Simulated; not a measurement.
## Wurtzite SiC, size series (200 atoms): a reference run and its variants

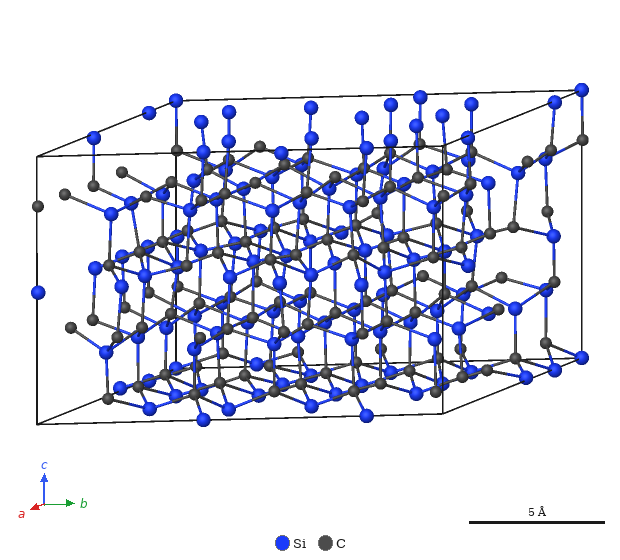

The cell (silicon blue, carbon dark grey). Bonds to atoms that aren't drawn are left out. Some periodic images of atoms are drawn too.

The cell holds 200 atoms: 100 Si and 100 C. Its edges and angles: a = 15.380 Å, b = 15.380 Å, c = 10.096 Å, α = 90.0°, β = 90.0°, γ = 120.0°. It derives from SiC (wurtzite), repeated 5×5×2. Wurtzite SiC (a = 3.076 Å, c = 5.048 Å), 5 x 5 x 2 conventional cells; every coordinate displaced by a Gaussian of 0.08 Å.

Geometry: as built.

Reference run: Kohn-Sham DFT, PBE, PAW (set soft_2), plane waves, cutoff 420 eV, Γ point, gaussian smearing of 0.025 eV.

- r.m.s. force component: 2.455 eV/Å
- pressure: 9.444 GPa
- gap (highest filled to lowest empty level): 1.65 eV
- SCF cycles: 8
- time: 39 s on 4 threads of Intel Xeon at 2.60GHz (Ice Lake), shared host

Q: Estimate how much each variant changes the results, and its time and memory.
- functional r2SCAN (500 eV)
- functional LDA
- functional PBEsol

Each row is set against the plane-wave reference (Kohn-Sham DFT, PBE, PAW (set soft_2), plane waves; r.m.s. force component 2.46 eV/Å). Times are for 4 threads of Intel Xeon at 2.60GHz (Ice Lake), shared host. The reference's time includes grids, which some other runs skip.

| run | Δ force, r.m.s. (meV/Å) | share of r.m.s. force (%) | Δ pressure (GPa) | Δ gap (eV) | cycles | time | host memory (GiB) |
| --- | --- | --- | --- | --- | --- | --- | --- |
| reference | - | - | - | - | 8 | 39 s | 3.3 |
| functional r2SCAN (500 eV) | 89.3 | 3.64 | -3.37 | 0.312 | 8 | 77 s | 6.6 |
| functional LDA | 63.7 | 2.60 | -7.72 | -0.0772 | 8 | 35 s | 3.1 |
| functional PBEsol | 18.7 | 0.762 | -3.45 | -0.102 | 8 | 37 s | 3.4 |

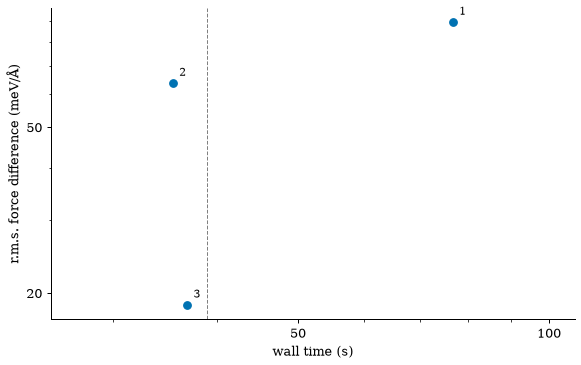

Force difference from the reference against wall time; the dashed line marks the reference's time. Points: 1 functional r2SCAN (500 eV); 2 functional LDA; 3 functional PBEsol.

Among the changes of functional, dispersion, potentials or spin set against this reference, functional r2SCAN (500 eV) moves the forces most, by 89 meV/Å r.m.s. (3.6 %). 

[Hosts, paths, dates, database ids (printed as entryN), source tags and the programs' standing remarks are cut or masked in the printed files.]
